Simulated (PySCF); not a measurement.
```xyz
36
charge 0, multiplicity 1
N    -0.4460    0.8401    1.6866
B     0.6134    1.7285    0.6499
B     1.1289    0.1401    1.3139
B    -0.0953    1.4747   -0.9488
B     0.6067   -1.1091    0.2526
B    -1.8140    0.1533    1.0421
B    -0.2659   -0.7321    1.6782
B    -1.1845    1.7346    0.4419
B     1.2484    0.3797   -0.4654
B    -0.2055   -0.3215   -1.2185
B    -1.1044   -1.1423    0.0649
B    -1.6521    0.4525   -0.6610
H    -0.6145    1.2463    2.5884
H     1.0476    2.7275    0.9824
H     2.0644    0.2510    2.1109
H    -2.7737    0.1471    1.7335
H    -0.3426   -1.2681    2.7361
H    -1.7034    2.7534    0.7820
H     2.2915    0.6187   -0.9321
H    -1.6299   -2.1925   -0.2115
H    -2.5452    0.5941   -1.4343
S    -0.2515   -1.2281   -2.8189
C     1.5397   -1.4814   -3.3041
H     2.2181   -0.9501   -2.6932
H     1.5851   -1.0693   -4.2783
H     1.8029   -2.5145   -3.3699
S     0.2114    2.8171   -2.2701
C    -1.4256    3.1079   -3.0751
H    -1.9914    3.6502   -2.3196
H    -1.8599    2.1363   -3.2992
H    -1.2194    3.5974   -4.0225
S     1.5234   -2.8174    0.1245
C     1.9723   -3.1256    1.8742
H     1.1178   -3.4705    2.4622
H     2.4815   -2.3328    2.4643
H     2.7163   -3.9727    1.9058
```

Geometry: a frame of a GFN2-xTB molecular-dynamics simulation, not a minimum.

Describe the molecule in this file.

The molecule is C3H18B11NS3.

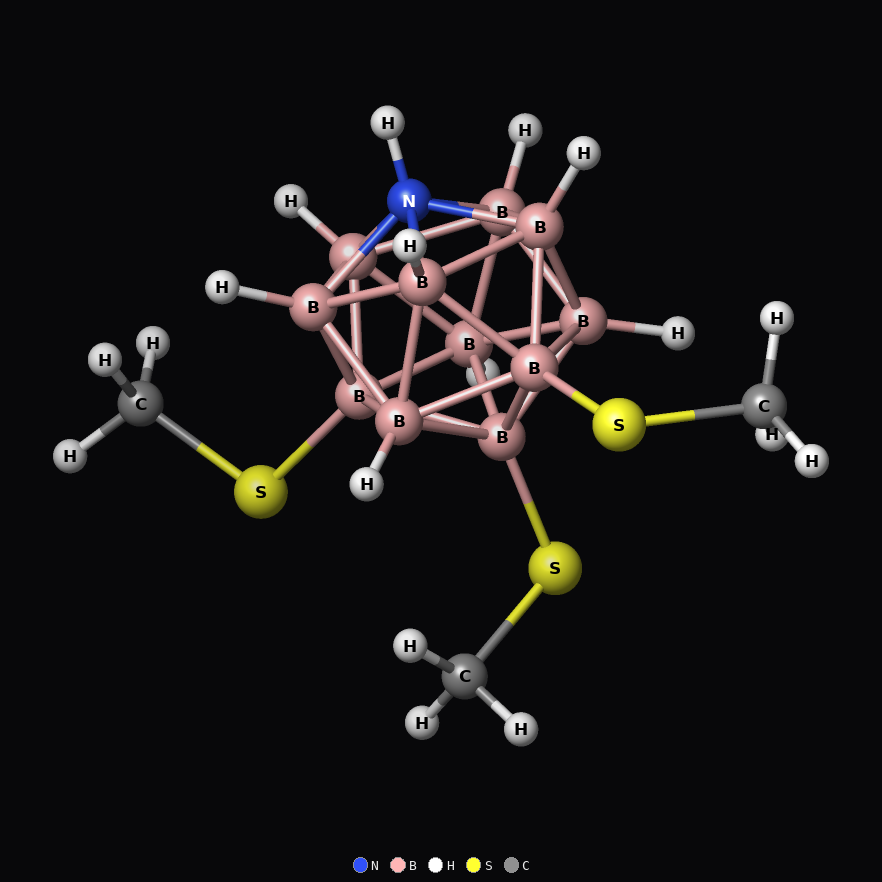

Run time: the run behind this (36 atoms in its input) took 36 s of wall time on one thread of Intel Xeon Platinum 8488C, with a peak memory of 0.64 GiB. The host was shared with other jobs, which can slow a run.
